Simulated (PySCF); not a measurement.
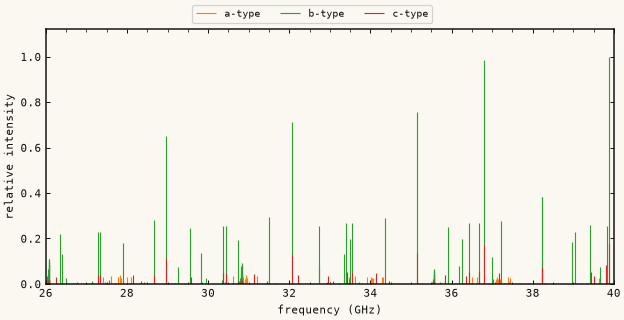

C₃H₈O₃S, SMILES CCCS(=O)(=O)O. Simulated rotational absorption lines between 26 and 40 GHz at 5 K: rigid rotor with the equilibrium constants and dipole of one optimised conformer (PBE0-D3(BJ)/def2-SVP, PySCF), commonest isotopes; no centrifugal distortion, hyperfine structure, internal rotation or nuclear-spin weights; lines within 1 MHz of each other are summed. Lines of different type are drawn apart.

Q: What are the rotational constants, and what kind of rotor is it?

A: Rotational constants A, B, C = 3.917, 1.585, 1.505 GHz; Ray's κ = −0.93, a near-prolate asymmetric top.

Q: Which dipole components drive the lines?

A:
|μa|, |μb|, |μc| = 0.94, 3.24, 1.35 D; b-type lines carry 79 % of the intensity in this range.

Known limits of this run: coarse grid, loose stop and no frequency check, small forces are noise and the end may be a saddle.

Time and hardware: the PBE0-D3(BJ)/def2-SVP geometry optimisation behind this (15 atoms in its input) took 5.2 min of wall time on one thread of AMD EPYC, with a peak memory of 0.65 GiB. The host was shared with other jobs, which can slow a run.
